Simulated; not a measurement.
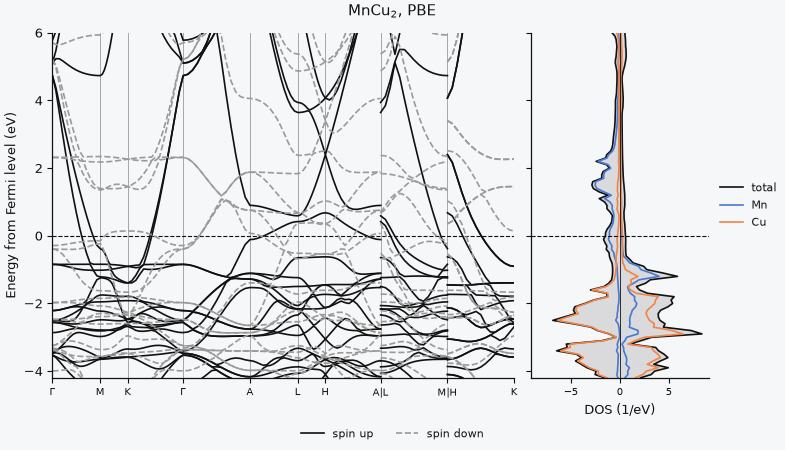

Write a caption that states what the plot shows.

Band structure and density of states of MnCu2, space group P6/mmm (No. 191), 3 atoms in the cell. Method: DFT PBE, scalar-relativistic, plane waves, PAW, spin-polarised, 12×12×18 k mesh, 420 eV cutoff, Gaussian smearing of 0.1 eV. Energies are counted from the Fermi level. The partial curves are projected on Löwdin-orthogonalised atomic shells. Spin-down states are drawn negative.

A metal: 3 spin-up and 3 spin-down bands cross the Fermi level along this path. Bands cross the Fermi level on Γ–M, M–K, K–Γ, Γ–A, A–L, H–A, L–M and H–K, and not on L–H. At L the nearest levels lie 0.52 eV below and 0.37 eV above the Fermi level. The density of states at the Fermi level is about 2.1 per eV and cell (mean within 0.25 eV), or 0.68 per atom.

The structure is an invented one, so it need not be a known or stable phase.

Time and hardware: the run behind this (3 atoms in its input, 2 SCF iterations) took 98 s of wall time on one thread of Intel Xeon at 2.7 GHz, with a peak memory of 0.62 GiB. The host was shared, and the program was a development build.
